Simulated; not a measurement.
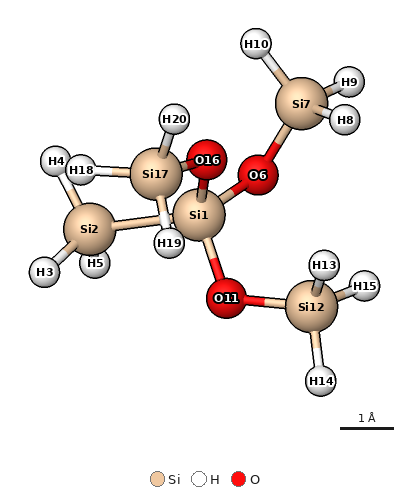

**Figure 1.** The structure as given in the input (ball-and-stick view, seen at a tilt; atoms are numbered from 1 in the order of the input). Bond lengths as drawn: H–Si 1.45 to 1.46 Å, O–Si 1.71 to 1.72 Å and Si–Si 2.29 Å.

Run report: Si5H12O3, molecular dynamics (part 1 of 2)

Si5H12O3, computed with RKS BLYP-D4/STO-3G.

One setting was made poor on purpose. It belongs to a series of runs on one base structure; here: dynamics from the start. Figures and captions count atoms from 1; the log counts them from 0 in places.

Output:
```
Engine: dft, x86_64-unknown-linux-gnu
Functional definition: BLYP
  parameter beta = 0.0042
  parameter a = 0.04918
  parameter b = 0.132
  parameter c = 0.2533
  parameter d = 0.349
  exchange = b88_x(beta = beta)
  correlation = lyp_c(a = a, b = b, c = c, d = d)
975 factors; integrals over basis functions are off by at most 1.2e-5 eV
mean field evaluation 1: about -45169.7174 eV, gradient 5.3e1 eV
mean field evaluation 2: about -45152.0201 eV, gradient 9.5e1 eV
mean field evaluation 4: about -45179.0379 eV, gradient 5.8e0 eV
mean field evaluation 8: about -45179.0418 eV, gradient 2.8e-1 eV
mean field evaluation 16: about -45179.0421 eV, gradient 5.7e-5 eV
mean field -45179.04213776 eV, -1660.2991751081 hartree, gradient 5.7e-5 eV, S^2 0.000000; 0 other end points of the search recorded, 0 dependent functions left out
the calculation of the forces begins
reference -45179.04251248 eV, -1660.2991888787 hartree; 53, 53 occupied and 19, 19 virtual orbitals, 975 factors
md step     0: t =     0.00 fs  T =   500.0 K  F+E_penalty+E_count = -45180.49453919 eV  E_kin = 1.163340 eV  conserved = -45179.33119920 eV  (25 SCF iters)
these checks for a lower state are left out or cut short: starts, cluster_reference, orbital_swaps, neighbouring_geometries, increment
975 factors; integrals over basis functions are off by at most 1.4e-5 eV
mean field -45178.52041551 eV, -1660.2800021688 hartree, gradient 1.7e-5 eV, S^2 0.000000; 0 other end points of the search recorded, 0 dependent functions left out
[... from here on the field's lines of each further geometry are left out, up to the last ...]
md step     1: t =     2.50 fs  T =   341.4 K  F+E_penalty+E_count = -45179.97689300 eV  E_kin = 0.794307 eV  conserved = -45179.18262488 eV  (27 SCF iters, 7 dispersion substeps)
md step     2: t =     5.00 fs  T =   285.8 K  F+E_penalty+E_count = -45179.91323099 eV  E_kin = 0.664889 eV  conserved = -45179.24867550 eV  (26 SCF iters, 7 dispersion substeps)
md step     3: t =     7.50 fs  T =   215.6 K  F+E_penalty+E_count = -45179.76097395 eV  E_kin = 0.501639 eV  conserved = -45179.26021322 eV  (26 SCF iters, 7 dispersion substeps)
md step     4: t =    10.00 fs  T =   166.0 K  F+E_penalty+E_count = -45179.53253610 eV  E_kin = 0.386159 eV  conserved = -45179.14798157 eV  (27 SCF iters, 7 dispersion substeps)
md step     5: t =    12.50 fs  T =   345.5 K  F+E_penalty+E_count = -45180.10747570 eV  E_kin = 0.803790 eV  conserved = -45179.30676827 eV  (27 SCF iters, 7 dispersion substeps)
md step     6: t =    15.00 fs  T =   303.2 K  F+E_penalty+E_count = -45179.87543159 eV  E_kin = 0.705505 eV  conserved = -45179.17518858 eV  (26 SCF iters, 7 dispersion substeps)
md step     7: t =    17.50 fs  T =   367.2 K  F+E_penalty+E_count = -45180.10942167 eV  E_kin = 0.854454 eV  conserved = -45179.26286095 eV  (26 SCF iters, 7 dispersion substeps)
md step     8: t =    20.00 fs  T =   297.9 K  F+E_penalty+E_count = -45179.93368550 eV  E_kin = 0.693225 eV  conserved = -45179.25124948 eV  (27 SCF iters, 7 dispersion substeps)
md step     9: t =    22.50 fs  T =   216.6 K  F+E_penalty+E_count = -45179.65396426 eV  E_kin = 0.503912 eV  conserved = -45179.16338769 eV  (27 SCF iters, 7 dispersion substeps)
md step    10: t =    25.00 fs  T =   313.0 K  F+E_penalty+E_count = -45179.98987558 eV  E_kin = 0.728156 eV  conserved = -45179.27812374 eV  (27 SCF iters, 7 dispersion substeps)
md step    11: t =    27.50 fs  T =   279.0 K  F+E_penalty+E_count = -45179.79711282 eV  E_kin = 0.649075 eV  conserved = -45179.16821740 eV  (28 SCF iters, 7 dispersion substeps)
md step    12: t =    30.00 fs  T =   379.2 K  F+E_penalty+E_count = -45180.12006717 eV  E_kin = 0.882220 eV  conserved = -45179.26265735 eV  (28 SCF iters, 7 dispersion substeps)
md step    13: t =    32.50 fs  T =   298.8 K  F+E_penalty+E_count = -45179.90163053 eV  E_kin = 0.695169 eV  conserved = -45179.23632972 eV  (28 SCF iters, 7 dispersion substeps)
md step    14: t =    35.00 fs  T =   196.2 K  F+E_penalty+E_count = -45179.60718473 eV  E_kin = 0.456459 eV  conserved = -45179.18459087 eV  (28 SCF iters, 7 dispersion substeps)
md step    15: t =    37.50 fs  T =   193.6 K  F+E_penalty+E_count = -45179.65967953 eV  E_kin = 0.450426 eV  conserved = -45179.24662914 eV  (28 SCF iters, 7 dispersion substeps)
md step    16: t =    40.00 fs  T =   153.1 K  F+E_penalty+E_count = -45179.46712234 eV  E_kin = 0.356271 eV  conserved = -45179.15167317 eV  (28 SCF iters, 7 dispersion substeps)
md step    17: t =    42.50 fs  T =   330.8 K  F+E_penalty+E_count = -45179.97411398 eV  E_kin = 0.769594 eV  conserved = -45179.25067236 eV  (27 SCF iters, 7 dispersion substeps)
md step    18: t =    45.00 fs  T =   365.0 K  F+E_penalty+E_count = -45180.01248816 eV  E_kin = 0.849319 eV  conserved = -45179.21736099 eV  (27 SCF iters, 7 dispersion substeps)
md step    19: t =    47.50 fs  T =   374.8 K  F+E_penalty+E_count = -45180.02975930 eV  E_kin = 0.871941 eV  conserved = -45179.22088853 eV  (26 SCF iters, 7 dispersion substeps)
md step    20: t =    50.00 fs  T =   307.3 K  F+E_penalty+E_count = -45179.88365025 eV  E_kin = 0.715055 eV  conserved = -45179.24013925 eV  (28 SCF iters, 7 dispersion substeps)
md step    21: t =    52.50 fs  T =   147.5 K  F+E_penalty+E_count = -45179.41484110 eV  E_kin = 0.343209 eV  conserved = -45179.14908797 eV  (28 SCF iters, 7 dispersion substeps)
md step    22: t =    55.00 fs  T =   211.3 K  F+E_penalty+E_count = -45179.63603185 eV  E_kin = 0.491636 eV  conserved = -45179.22689447 eV  (27 SCF iters, 7 dispersion substeps)
md step    23: t =    57.50 fs  T =   238.2 K  F+E_penalty+E_count = -45179.65301761 eV  E_kin = 0.554221 eV  conserved = -45179.18798388 eV  (27 SCF iters, 7 dispersion substeps)
md step    24: t =    60.00 fs  T =   333.9 K  F+E_penalty+E_count = -45179.89410282 eV  E_kin = 0.776853 eV  conserved = -45179.21536333 eV  (26 SCF iters, 7 dispersion substeps)
md step    25: t =    62.50 fs  T =   351.4 K  F+E_penalty+E_count = -45179.93960017 eV  E_kin = 0.817565 eV  conserved = -45179.23114474 eV  (26 SCF iters, 7 dispersion substeps)
md step    26: t =    65.00 fs  T =   239.0 K  F+E_penalty+E_count = -45179.60115676 eV  E_kin = 0.556174 eV  conserved = -45179.16378953 eV  (26 SCF iters, 7 dispersion substeps)
md step    27: t =    67.50 fs  T =   231.5 K  F+E_penalty+E_count = -45179.62193213 eV  E_kin = 0.538510 eV  conserved = -45179.21024133 eV  (28 SCF iters, 7 dispersion substeps)
md step    28: t =    70.00 fs  T =   214.6 K  F+E_penalty+E_count = -45179.53252305 eV  E_kin = 0.499249 eV  conserved = -45179.16796132 eV  (28 SCF iters, 7 dispersion substeps)
md step    29: t =    72.50 fs  T =   319.1 K  F+E_penalty+E_count = -45179.78966433 eV  E_kin = 0.742406 eV  conserved = -45179.19166279 eV  (28 SCF iters, 7 dispersion substeps)
md step    30: t =    75.00 fs  T =   384.6 K  F+E_penalty+E_count = -45179.95009424 eV  E_kin = 0.894929 eV  conserved = -45179.21255707 eV  (27 SCF iters, 7 dispersion substeps)
md step    31: t =    77.50 fs  T =   328.3 K  F+E_penalty+E_count = -45179.76709423 eV  E_kin = 0.763941 eV  conserved = -45179.17373463 eV  (28 SCF iters, 7 dispersion substeps)
md step    32: t =    80.00 fs  T =   266.2 K  F+E_penalty+E_count = -45179.62979765 eV  E_kin = 0.619314 eV  conserved = -45179.19212162 eV  (28 SCF iters, 7 dispersion substeps)
md step    33: t =    82.50 fs  T =   176.5 K  F+E_penalty+E_count = -45179.38864832 eV  E_kin = 0.410615 eV  conserved = -45179.16799987 eV  (28 SCF iters, 7 dispersion substeps)
md step    34: t =    85.00 fs  T =   196.4 K  F+E_penalty+E_count = -45179.39593913 eV  E_kin = 0.456890 eV  conserved = -45179.13616565 eV  (27 SCF iters, 7 dispersion substeps)
md step    35: t =    87.50 fs  T =   317.5 K  F+E_penalty+E_count = -45179.71517151 eV  E_kin = 0.738773 eV  conserved = -45179.18347956 eV  (28 SCF iters, 7 dispersion substeps)
md step    36: t =    90.00 fs  T =   389.0 K  F+E_penalty+E_count = -45179.84827294 eV  E_kin = 0.905023 eV  conserved = -45179.16393252 eV  (28 SCF iters, 7 dispersion substeps)
md step    37: t =    92.50 fs  T =   399.6 K  F+E_penalty+E_count = -45179.86117628 eV  E_kin = 0.929692 eV  conserved = -45179.16703843 eV  (28 SCF iters, 7 dispersion substeps)
md step    38: t =    95.00 fs  T =   338.2 K  F+E_penalty+E_count = -45179.72835201 eV  E_kin = 0.786902 eV  conserved = -45179.19057628 eV  (27 SCF iters, 7 dispersion substeps)
md step    39: t =    97.50 fs  T =   228.2 K  F+E_penalty+E_count = -45179.36619197 eV  E_kin = 0.530860 eV  conserved = -45179.09468193 eV  (27 SCF iters, 7 dispersion substeps)
the calculation of the forces begins
reference -45177.97924661 eV, -1660.2601145788 hartree; 53, 53 occupied and 19, 19 virtual orbitals, 976 factors
976 factors; integrals over basis functions are off by at most 4.0e-5 eV
mean field -45177.97887257 eV, -1660.2601008329 hartree, gradient 1.5e-5 eV, S^2 0.000000; 1 other end points of the search recorded, 0 dependent functions left out
the calculation of the forces begins
reference -45177.97924661 eV, -1660.2601145788 hartree; 53, 53 occupied and 19, 19 virtual orbitals, 976 factors
md step    40: t =   100.00 fs  T =   244.0 K  F+E_penalty+E_count = -45179.45620165 eV  E_kin = 0.567734 eV  conserved = -45179.15625990 eV  (27 SCF iters, 7 dispersion substeps)
```

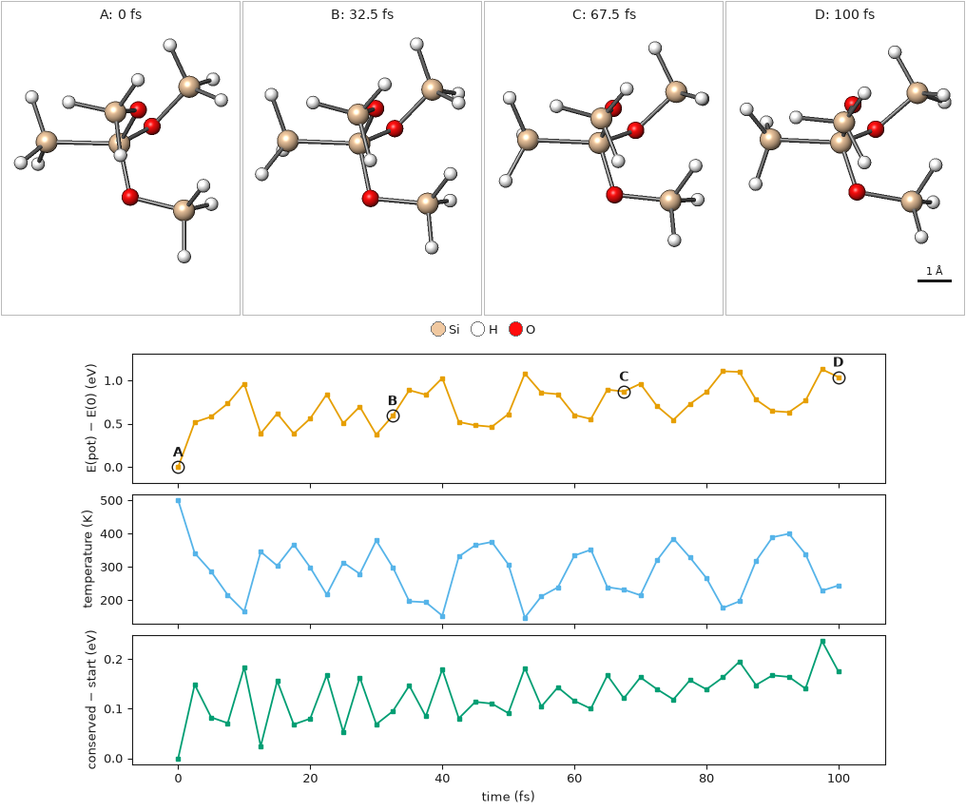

**Figure 2.** Frames of the molecular dynamics (ball-and-stick, seen at a tilt) above the curves, on which the letters mark them. The trajectory kept here has 41 frames over 100 fs. The temperature starts at 500 K, ranges from 148 to 500 K and averages 279 K over the second half. The potential energy ends 1.038 eV above its first value. The conserved quantity stays within 0.24 eV. After an unweighted best fit of the last frame on the first, the root-mean-square displacement is 0.68 Å, and H3 has moved furthest (1.48 Å).

```
Total energy: -45179.45657569 eV, -1660.3144054211 hartree
Atom 0 at    -0.150624    -0.204329     0.717910 Å, force     1.455293    -0.676249    -0.615175 eV/Å
Atom 1 at     0.483673     0.237814     2.893682 Å, force     0.378530     1.152023    -1.119348 eV/Å
Atom 2 at    -0.213278     1.445978     3.309842 Å, force    -0.415237    -0.373787     0.498721 eV/Å
Atom 3 at     0.383953    -0.957812     3.647394 Å, force    -0.597867    -0.603921     0.858342 eV/Å
Atom 4 at     1.872627     0.630324     3.062714 Å, force     0.152803    -0.102737    -0.410578 eV/Å
Atom 5 at     1.174224     0.229622    -0.307521 Å, force    -1.014474     0.235096     0.366662 eV/Å
Atom 6 at     1.728638    -0.800939    -1.556933 Å, force     1.601199     2.300264     0.202781 eV/Å
Atom 7 at     0.769811    -1.470182    -2.375836 Å, force    -0.488078    -0.408193    -0.552917 eV/Å
Atom 8 at     2.622225     0.190598    -2.374757 Å, force    -1.153472    -1.544766     0.807229 eV/Å
Atom 9 at     2.537766    -1.725475    -0.816125 Å, force     0.574730    -0.837549    -0.243256 eV/Å
Atom 10 at    -1.519086     0.637904     0.166400 Å, force    -0.459431     0.746255     0.296752 eV/Å
Atom 11 at    -1.572800     0.899900    -1.525716 Å, force     1.131144    -0.367210    -0.506395 eV/Å
Atom 12 at    -1.280453    -0.316558    -2.223736 Å, force    -0.232385    -0.847382    -0.221256 eV/Å
Atom 13 at    -2.929583     1.225746    -1.869020 Å, force    -0.309953     0.583839    -0.024376 eV/Å
Atom 14 at    -0.490995     1.703079    -2.154055 Å, force    -0.736226     0.490308     0.557193 eV/Å
Atom 15 at    -0.430436    -1.883150     0.370244 Å, force    -0.178604     0.048179    -0.126562 eV/Å
Atom 16 at    -2.065302    -2.420051     0.596446 Å, force     1.345888    -2.018341     0.953162 eV/Å
Atom 17 at    -2.215177    -2.661576     2.071127 Å, force    -0.443604     0.513899    -0.768104 eV/Å
Atom 18 at    -2.991090    -1.603827    -0.072644 Å, force    -1.207424     1.085068    -0.165956 eV/Å
Atom 19 at    -2.316515    -3.756154    -0.016235 Å, force     0.597170     0.625203     0.213080 eV/Å
Dipole moment:    -0.163371     0.029339     0.085361 e Å
```

Trajectory as extended XYZ (Å, eV, eV/Å), 11 of the 41 frames kept, from step=0 to step=40:
```
20
Properties=species:S:1:pos:R:3:forces:R:3 step=0 time_fs=0.0 energy=-45180.49454 temperature=500.0
Si   -0.0975   -0.1267    0.6084   -0.0148   0.0018  -0.0011
Si    0.2503    0.1794    2.8498    0.0136  -0.0034   0.0060
H    -0.9969    0.1006    3.5957   -0.0020  -0.0025  -0.0115
H     1.1443   -0.8448    3.3685    0.0001   0.0019   0.0046
H     0.8522    1.4779    3.1114    0.0020  -0.0009  -0.0028
O     1.2901    0.1780   -0.3429   -0.0022  -0.0031  -0.0016
Si    1.7101   -1.0815   -1.4431    0.0018  -0.0013   0.0009
H     0.6947   -1.3704   -2.4541   -0.0016   0.0010   0.0010
H     2.8758   -0.5479   -2.1362   -0.0009   0.0006   0.0005
H     2.1145   -2.3309   -0.8018   -0.0004   0.0013   0.0005
O    -1.3559    0.9598    0.1992   -0.0017  -0.0021  -0.0033
Si   -1.7468    1.0933   -1.4722   -0.0010   0.0051  -0.0180
H    -2.1598   -0.1832   -2.0560    0.0071   0.0113   0.0047
H    -2.8635    2.0246   -1.5447    0.0070  -0.0087   0.0044
H    -0.6447    1.6158   -2.2793   -0.0094  -0.0061   0.0107
O    -0.4586   -1.7100    0.0531   -0.0077  -0.0013   0.0121
Si   -1.7902   -2.5602    0.7172    0.0092   0.0076  -0.0040
H    -1.6379   -2.7551    2.1594   -0.0021   0.0006  -0.0034
H    -3.0594   -1.8677    0.4956    0.0031  -0.0030  -0.0017
H    -1.8281   -3.8557    0.0554   -0.0001   0.0010   0.0018
20
Properties=species:S:1:pos:R:3:forces:R:3 step=4 time_fs=10.0 energy=-45179.53254 temperature=166.0
Si   -0.1464   -0.1404    0.6249    1.8891   0.6942  -0.1762
Si    0.2740    0.1856    2.8557    0.6604  -0.5322  -0.0676
H    -0.9761    0.3641    3.5698   -0.1026  -0.6041   0.2869
H     1.1856   -0.9378    3.2760   -1.0039   0.7062   0.0770
H     0.9663    1.4072    3.1958    0.3201   0.2340  -0.2939
O     1.2817    0.2144   -0.3365   -0.7719  -0.5576  -0.2419
Si    1.7185   -1.0496   -1.4943   -2.6107  -0.3417   2.6936
H     0.6709   -1.4759   -2.4454    0.3679   0.1068   0.1416
H     2.7831   -0.4764   -2.1289    2.0373   0.8857  -1.4634
H     2.1514   -2.1625   -0.6499    0.1599  -0.3113  -0.4959
O    -1.3441    0.9603    0.1816   -0.2127   0.5253   0.9986
Si   -1.6922    1.0634   -1.4564   -2.2224  -1.7163   0.6076
H    -1.9527   -0.2586   -1.9595   -0.4136  -0.6416  -0.1291
H    -2.9341    1.7802   -1.5959   -0.0356   0.5948  -0.1198
H    -0.6776    1.3868   -2.2984    2.2024   1.5845  -1.6370
O    -0.4747   -1.7099    0.1211    0.0689  -0.6052  -0.5771
Si   -1.8233   -2.5636    0.6999   -1.4504   0.9570  -0.5917
H    -1.5724   -2.8298    2.1024   -0.4715   0.1569   0.4864
H    -3.1279   -1.8239    0.3101    1.3076  -0.6871   0.9140
H    -1.9541   -3.8479    0.0742    0.2817  -0.4483  -0.4123
```

The BLYP-D4/STO-3G dynamics run behind this (20 atoms in its input) needed 13 min of wall time on one thread of AMD EPYC (Zen 3), with a peak memory of 0.16 GiB. Command: `dft run input.yaml --threads 1 --pin off --max-ram 2048MiB --backend cpu --events-out ev --progress --plain --runs-dir out`. The host was shared with other jobs. The program was a development build.
